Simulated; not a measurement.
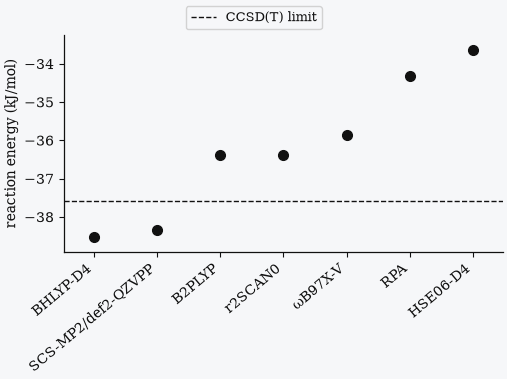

Electronic reaction energy of CH₅ClSSi (C[SiH](S)Cl) + HBr (Br) → CH₄BrClSi (C[SiH](Cl)Br) + H₂S (S) (SMILES in brackets) at several levels (functionals in def2-TZVPP unless a basis is named), isolated molecules at PBE0-D4 triple-zeta geometries, minima by their frequencies, no zero-point or thermal terms. The line is frozen-core CCSD(T) at the basis limit (MP2 extrapolated from triple and quadruple zeta, plus CCSD(T) less MP2 in a smaller set). B2PLYP and RPA hold a correlation term that converges slowly with the basis, so part of the distance to the limit is basis error. No dispersion term is added to B2PLYP and r2SCAN0. The distance of SCS-MP2/def2-QZVPP to the limit includes basis error.

What do zero-point energy and temperature add?

Zero-point change 1.7 kJ/mol; at 298.15 K and 1 bar the CCSD(T) limit plus thermal terms gives an enthalpy of reaction of −36.1 and a free energy of −38.1 kJ/mol (harmonic PBE0-D4 modes, ideal gas).

Which level comes closest to the line (CCSD(T) limit), and which misses most?

Closest SCS-MP2/def2-QZVPP (−38.4 kJ/mol), against −37.6 kJ/mol; farthest HSE06-D4 (−33.7 kJ/mol).

Caveats: no scalar relativity up to krypton; outer-core shells are correlated without core-valence functions, which makes the correlated values less sure.
